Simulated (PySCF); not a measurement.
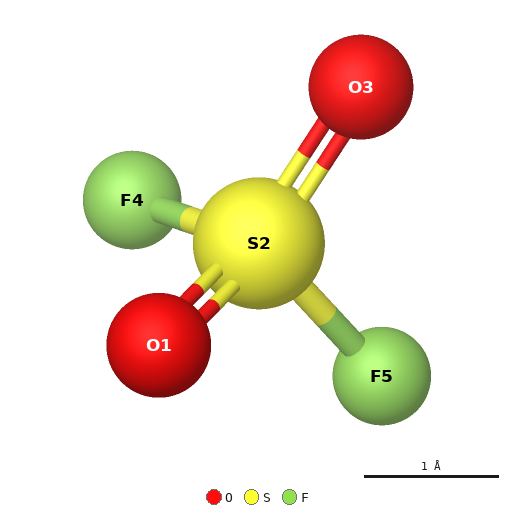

Orthographic view with a scale bar. Computed geometry: PBE0-D3(BJ)/def2-SVP optimisation. No frequency run is at hand to confirm it as a minimum.

Give an XYZ file in the frame of the picture: x to the right, y up, z towards the viewer, origin at the mean of the atomic positions.

```xyz
5
SO2F2
O   -0.75  -0.71   1.10
S    0.00   0.05   0.16
O    0.77   1.22   0.45
F   -0.94   0.38  -1.06
F    0.92  -0.94  -0.65
```

Run time: the PBE0-D3(BJ)/def2-SVP geometry optimisation behind this (5 atoms in its input) took 9.6 s of wall time on one thread of Arm Neoverse V2, with a peak memory of 0.32 GiB. The host was shared with other jobs, which can slow a run.
